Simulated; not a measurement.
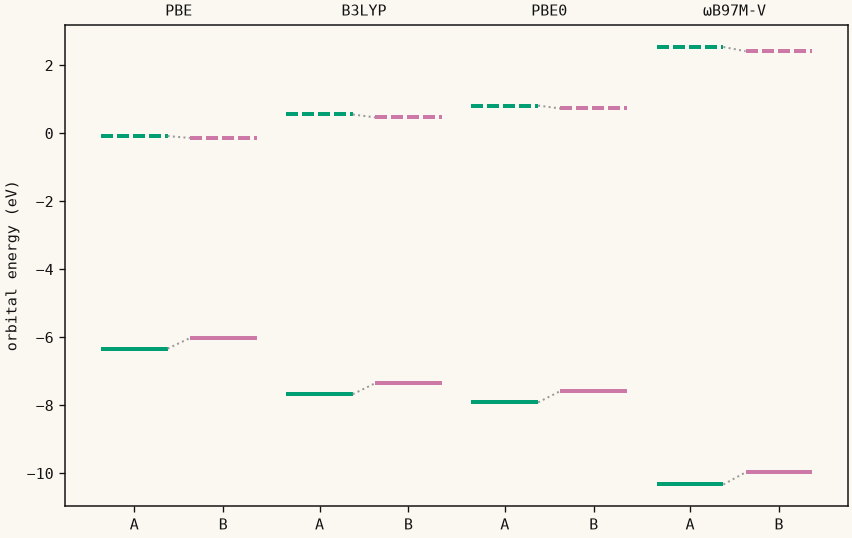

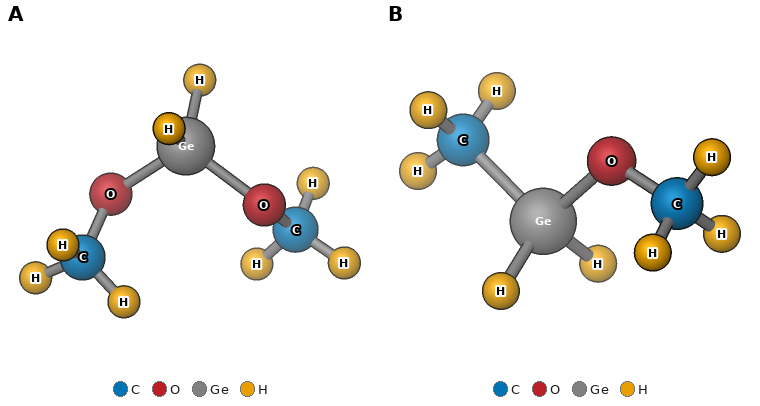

One change: A, C₂H₈GeO₂ (SMILES C[O][GeH2][O]C), becomes B, C₂H₈GeO (SMILES C[O][GeH2][CH3]). CH₃O (bound through O) on Ge is replaced by CH₃. HOMO (solid) and LUMO (dashed) computed in def2-TZVPP at PBE0-D4/def2-TZVP geometries, both minima by their frequencies, gas phase. Empty levels above zero depend strongly on the basis.

Question: What does the change do to HOMO and LUMO?

Answer: PBE: the HOMO rises by 0.31 eV, the LUMO falls by 0.06 eV, and the separation goes from 6.25 to 5.89 eV. B3LYP: the HOMO rises by 0.32 eV, the LUMO falls by 0.09 eV, and the separation goes from 8.23 to 7.82 eV. PBE0: the HOMO rises by 0.33 eV, the LUMO falls by 0.08 eV, and the separation goes from 8.73 to 8.31 eV. ωB97M-V: the HOMO rises by 0.36 eV, the LUMO falls by 0.12 eV, and the separation goes from 12.87 to 12.39 eV.

Question: Do the functionals agree on the effect?

Answer: They agree on the direction for both levels; the HOMO shift lies between 0.31 and 0.36 eV and the LUMO shift between −0.12 and −0.06 eV, while the separations themselves differ by up to 6.6 eV between functionals.

Known limits of this run: one conformer of each flexible molecule.
